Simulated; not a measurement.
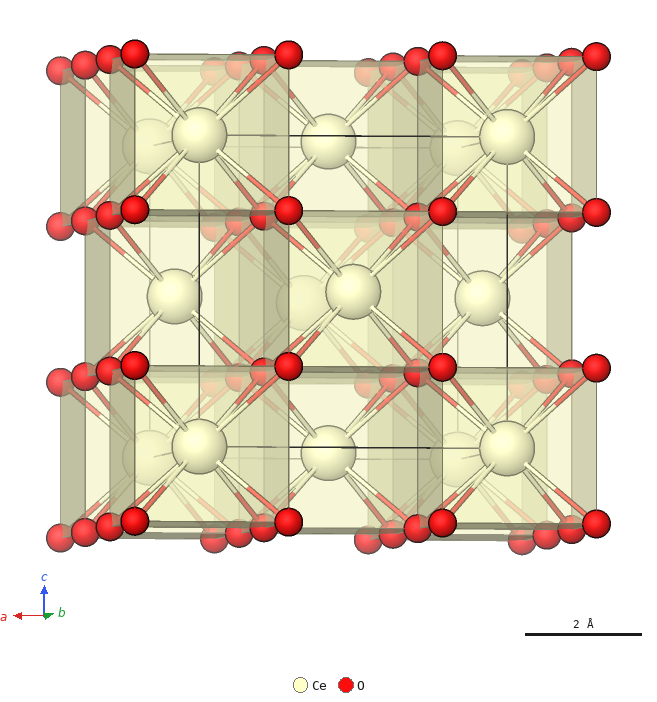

The structure (polyhedral view of the cell 4 times as large as that of the calculation, set on its symmetry axes, seen at an oblique angle; polyhedra are completed across the faces of the cell).

**Run report: CeO₂, single-point calculation**

CeO₂ (Fm-3m, 3 atoms in the cell), computed with DFT PBE, scalar-relativistic, plane waves, PAW, no spin polarisation.

The structure was built on a prototype by a generator; it need not be a known phase.

## The input
```yaml
crystal:
  lattice:
    - [0.0, 2.7048609279, 2.7048609279]
    - [2.7048609279, 0.0, 2.7048609279]
    - [2.7048609279, 2.7048609279, 0.0]
  atoms:
    - { symbol: Ce, position: [0.0, 0.0, 0.0] }
    - { symbol: O, position: [0.25, 0.25, 0.25] }
    - { symbol: O, position: [0.75, 0.75, 0.75] }
basis:
  ecutwfc: 420
kpoints:
  mp_grid: { grid: [6, 6, 6] }
hamiltonian:
  xc: pbe
scf:
  occupations: { method: gaussian, width: 0.1 }
output:
  forces: true
  stress: true
  eigenvalues: true
```

Hardware: 2 threads of Arm Neoverse V1, 24 GiB of memory available, shared host.

Launch command:
```bash
dft run input.yaml --threads 2 --pin off --max-ram 5632MiB --backend cpu --events-out ev --progress --plain --runs-dir out
```

## The program's output
```
band count auto-derived: 22 (N_el = 24.0; filled up to band 12; 16 by the electrons, moments and atoms)
Engine: dft, aarch64-unknown-linux-gnu
Pseudopotentials: kind: paw
Pseudopotential: Ce, paw, valence charge 12, recommended cutoff 420 eV (normal), Ce.paw
Pseudopotential: O, paw, valence charge 6, recommended cutoff 420 eV (normal), O.paw
Functional definition: PBE
  parameter kappa = 0.804
  parameter beta = 0.06672455060314922
  exchange = pbe_x(kappa = kappa, mu = beta*pi^2/3)
  correlation = pbe_c(beta = beta)
Crystal: 3 atoms, lattice volume = 39.579 Å³
Basis set: ecut = 420 eV, 749 PW (Γ), exchange–correlation on 54×54×54 points (8 copies of the dense FFT grid, shifted against one another)
Bands: 22, of which v1, the nominal top of the filled ones, is band 12 counted from 1 (11 counted from 0)
Symmetry: 48 space group operations
Space group: Fm-3m (ITA 225), of the structure as read, at distance tolerance 3.4e-5 Å
k-points: 16 of 216
Non-local potential: Ce, projectors of the file, l = 0: 3, l = 1: 2, l = 2: 2, l = 3: 3
Non-local potential: O, projectors of the file, l = 0: 2, l = 1: 2, l = 2: 1
PAW form: soft (Blöchl's): semilocal exchange-correlation on the pseudo side does not see the compensation charge
PAW one-centre angular grid: Ce, 590 points (default); XC on 64 Gauss nodes
PAW one-centre angular grid: O, 110 points (default); XC on 64 Gauss nodes
Initial density: superposition of atomic densities (neutral atoms: chi_scale 0, normalization atom), corrected by the library's trained network
Initial wavefunctions: pseudopotential atomic-orbital guess
Functional: x = pbe(κ = 0.804, μ = 0.2195149727645171), c = pbe(β = 0.06672455060314922)
SCF iter   1: F=—  HF=-7715.802910 eV  |F-HF|=—  |Δ(HF+E_count)|=         —  Δρ=4.35e-3  dr2=4.44e-3  ethr=1.77e-3  ⟨swp⟩=5.1  Hψ=1771  notcnv=0
preconditioner: auto → none  [insulator: Δε(μ)=2.130 eV  Ē_g=11.856 eV  σ=0.100 eV  W_gap=1.00  n_scr=14 (ndim 8)  ℏωp=27.7 eV  f_vac=0.033  D(μ)=0.00/eV (n_scr^D=0)  ε∞_Penn≈6.5]
SCF iter   2: F=—  HF=-7715.807138 eV  |F-HF|=—  |Δ(HF+E_count)|=   4.23e-3  Δρ=7.36e-3  dr2=2.35e-2  ethr=1.85e-5  ⟨swp⟩=2.4  Hψ=741  notcnv=0
SCF iter   3: F=—  HF=-7715.807488 eV  |F-HF|=—  |Δ(HF+E_count)|=   3.50e-4  Δρ=6.76e-3  dr2=2.00e-2  ethr=1.85e-5  ⟨swp⟩=2.0  Hψ=608  notcnv=0
SCF iter   4: F=—  HF=-7715.805841 eV  |F-HF|=—  |Δ(HF+E_count)|=   1.65e-3  Δρ=2.49e-3  dr2=2.57e-3  ethr=1.85e-5  ⟨swp⟩=3.0  Hψ=532  notcnv=0
SCF iter   5: F=—  HF=-7715.805910 eV  |F-HF|=—  |Δ(HF+E_count)|=   6.90e-5  Δρ=3.24e-4  dr2=4.40e-5  ethr=1.07e-5  ⟨swp⟩=1.0  Hψ=304  notcnv=0
SCF iter   6: F=—  HF=-7715.805866 eV  |F-HF|=—  |Δ(HF+E_count)|=   4.47e-5  Δρ=3.96e-5  dr2=3.09e-7  ethr=1.83e-7  ⟨swp⟩=2.4  Hψ=433  notcnv=0
SCF iter   7: F=-7715.805866 eV  HF=-7715.805866 eV  |F-HF|=1.14e-9  |Δ(HF+E_count)|=   4.48e-7  Δρ=6.03e-6  dr2=2.08e-8  ethr=4.17e-10  ⟨swp⟩=9.1  Hψ=1720  notcnv=0
SCF 1 converged in 7 iterations: F = -7715.805866 eV  dr2 = 2.08e-8
  greatest PAW one-centre occupation: 0.988 electrons in one spin orbital (limit 2), on the Ce atom at site 0 (counted from 0), in its partial waves of l = 0
```

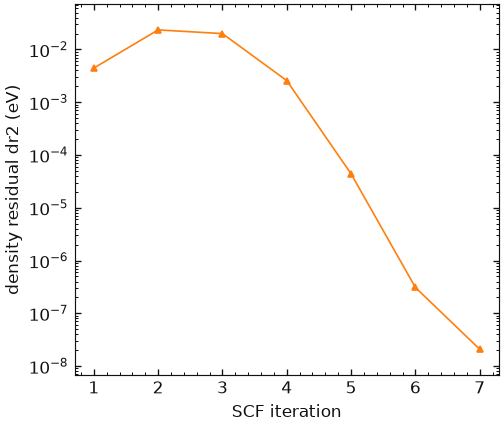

Convergence of the self-consistent field: density residual dr2 against the SCF iteration. The residual comes down, with one marked jump up, by a factor of about 5, at step 2.

```
SCF converged after 7 iterations
Free energy (F): -7715.805866 eV
Harris-Foulkes:  -7715.805866 eV  (|F-HF|=1.14e-9)
Internal energy: -7715.805866 eV  (E = F + TS)
E sigma→0 (E₀):  -7715.805866 eV
Fermi energy:    12.158606 eV
--- Per-component energies (eV) ---
  E_band       = 31.513260
  E_kinetic    = 740.374132
  E_local      = -919.558787  (includes V_loc(G=0)·N_el)
  E_nonlocal   = 31.582970
  E_hartree    = 327.724087
  E_xc         = -380.164006
  E_vxc        = -448.000481  (∫ρ·V_xc dr)
  E_paw        = -5785.928052  (= ΣΔE_a)
  E_vpaw       = -28.334772  (= ΣTr[D̂ρ^β])
  E_aug_tail   = 0.004863  (compensation charges beyond the density's cutoff)
  E_ewald      = -1729.841073
  E_smearing   = -0.000000  (= −TS)
  E_closure    = 0.000000  (closes the sum)
  Σ components = -7715.805866   (vs F -7715.805866, Δ=0.00e0)
--- Forces (eV/Å), atoms counted from 1 ---
  atom   1  Ce    -0.00000000    -0.00000000    -0.00000000
  atom   2  O     -0.00000000     0.00000000     0.00000000
  atom   3  O     -0.00000000    -0.00000000     0.00000000
  max |Σ_I F_I| component: 3.70e-17 eV/Å
--- Stress (GPa, compression-positive) ---
        5.600266       0.000000      -0.000000
        0.000000       5.600266       0.000000
       -0.000000      -0.000000       5.600266
  P = ⅓ Tr σ = 5.6003 GPa (56.003 kbar)
--- Band table (eV; the first three rows and the last of 16) ---
  k-point 0: bands = ["-21.1974", "-5.1163", "-4.1736", "-3.4094", "-3.4094", "-3.4094", "7.3295", "7.3295", "7.3295", "10.5994", "10.5994", "10.5994", "13.5352", "13.5352", "13.5352", "13.7868", "14.1933", "14.1933", "14.1933", "17.2967", "17.2967", "18.2370"]
  k-point 1: bands = ["-21.1453", "-5.9307", "-4.3907", "-3.4730", "-3.4730", "-2.5457", "7.5745", "7.5745", "8.0015", "10.3732", "10.5060", "10.5060", "13.5065", "13.5065", "13.5376", "13.8181", "13.9697", "14.0576", "14.0576", "17.6482", "17.6482", "18.9781"]
  k-point 2: bands = ["-21.0380", "-6.8978", "-4.8001", "-3.5950", "-3.5950", "-1.4210", "8.0257", "8.0257", "9.2863", "10.1096", "10.4035", "10.4035", "13.4285", "13.4285", "13.4779", "13.5424", "13.9926", "13.9994", "13.9994", "18.0219", "18.0219", "19.6666"]
  k-point 15: bands = ["-20.9105", "-7.2370", "-6.1799", "-4.0369", "-2.5073", "-0.9023", "7.8675", "9.3629", "10.0785", "10.2588", "10.4528", "10.5561", "13.2955", "13.3768", "13.3862", "13.5404", "13.7132", "13.7572", "14.4309", "17.3681", "18.9974", "19.8618"]
```

## Summary

- outcome: converged
- space group (tolerance 0.01 Å): Fm-3m (225)
- electrons treated: 24
- free energy: −7715.8059 eV
- Fermi energy: 12.159 eV
- gap on the k-point mesh: 2.10 eV
- pressure: 5.60 GPa
- largest force (length of the vector): under 0.001 eV/Å
- wall time: 0.67 s (CPU time 1.2 s)
- peak memory: 0.29 GiB

## Remarks

The cell is under a pressure of 5.6 GPa at this level, so it is not at its equilibrium volume.
